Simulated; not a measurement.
# Hf₂CO₂ MXene 4 layers: electron bands in an electric field

Hf₂CO₂ MXene 4 layers, with a = 3.336 Å in the plane. Calculated with the PBE functional (a plane-wave cutoff of 420 eV and 18 × 18 × 1 k-points). The field stands at right angles to the layer. Each panel has its zero at its own valence-band top.

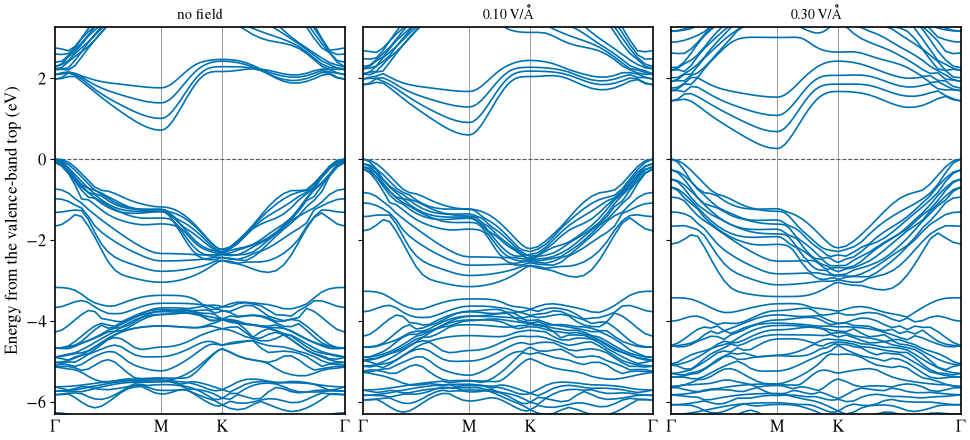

| field | gap on the path (eV) | smallest vertical gap (eV) | valence top | conduction bottom |
| --- | --- | --- | --- | --- |
| no field | 0.71 | 1.90 | Γ | M |
| 0.10 V/Å | 0.59 | 1.82 | Γ | M |
| 0.30 V/Å | 0.26 | 1.44 | Γ | M |

The gap on this path is largest with no field, 0.71 eV, and smallest with 0.30 V/Å, 0.26 eV. Spin–orbit coupling is left out.

Run times and hardware (PBE-D3(BJ), Hf2CO2, 20 atoms, k-mesh 18×18×1, cutoff 420 eV), all on 4 threads of Arm Neoverse V1, shared host:

| run | runs | wall time |
| --- | --- | --- |
| SCF, bands and DOS | 1 | 5 min |
| SCF and bands | 2 | 5.5 to 5.8 min each |
